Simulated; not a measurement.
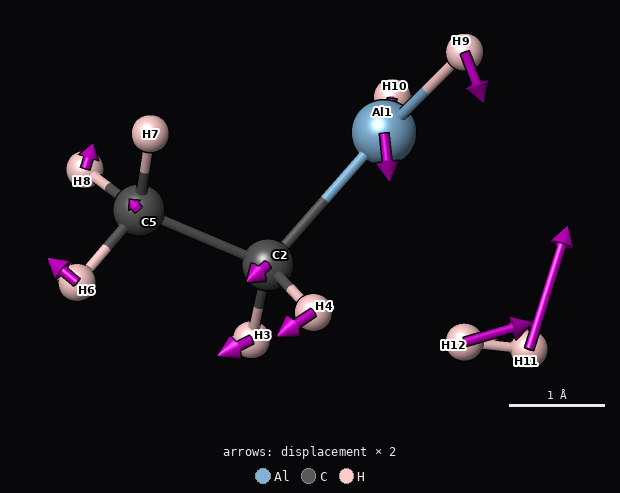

This is a relaxation of C₂H₉Al. The starting structure is drawn; purple arrows show the displacements, magnified 2 times. The two geometries are superimposed by the best rigid fit.

The picture is a ball-and-stick view, seen at a tilt.

The run was meant to prepare an end point of a later path (reaction) calculation, from a guessed geometry; whether the relaxed structure still is that end point isn't judged here.

Level of theory: RKS r2SCAN-D4/def2-SVP. Settings: no spin polarisation; force threshold 0.03 eV/Å; at most 50 steps.

Q: Which element moves most?

A: Hydrogen: up to 0.71 Å, against 0.27 Å for aluminium.

Q: Describe the change and its energy.

A: The atom that moves furthest after the best rigid fit is H11 (0.71 Å). By element the largest moves are H 0.71 Å, Al 0.27 Å, C 0.17 Å. Among the contacts that change: Al1–H11 2.755 → 2.206 Å, Al1–H12 2.363 → 2.177 Å, H11–H12 0.720 → 0.767 Å. After 7 accepted moves (8 points after the start) the energy has fallen by 4.12 kcal/mol. Largest force component: 1.3 eV/Å at the start, 0.03 eV/Å at the end. The line search rejected the trial step at point 5 of the run, counted from 0.

Limits of the set-up: the start holds two separate molecules, 2.2 Å apart at their closest, whose relative position is a soft coordinate.

Time and hardware: the r2SCAN-D4/def2-SVP relaxation behind this (12 atoms in its input) needed 13 s on 2 threads of Intel Xeon 6975P-C (Granite Rapids), with a peak memory of 0.17 GiB. The command was `dft run input.yaml --threads 2 --pin off --max-ram 3072MiB --backend cpu --events-out ev --progress --plain --runs-dir out`. The host was shared with other jobs. The program was a development build.
